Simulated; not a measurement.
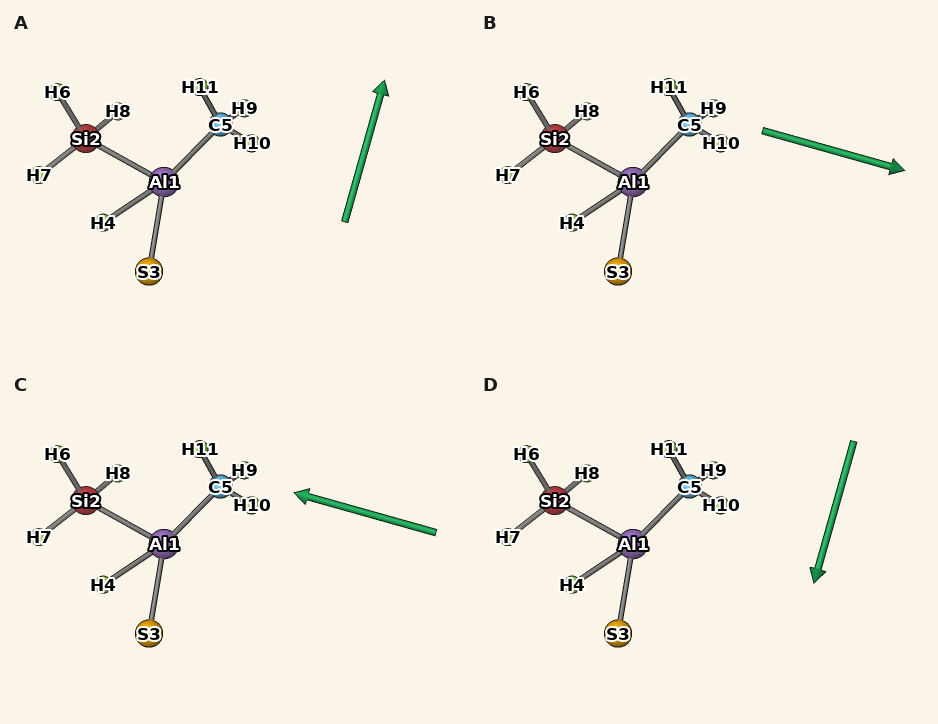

The same molecule four times, each with an arrow. Geometry: start. Level of theory: RKS PBE0-D4/def2-SVP.

Question: Which arrow points along the dipole moment, from the negative to the positive end?

Answer: A. The dipole moment is 2.48 D; it points from the side of S3 to the side of H9, H11 (the outermost atoms at the two ends).

Timing: the PBE0-D4/def2-SVP run behind this (11 atoms in its input) took 59 s of wall time on 4 threads of Arm Neoverse V1. The host was shared, so the time is rough. The program was a development build.
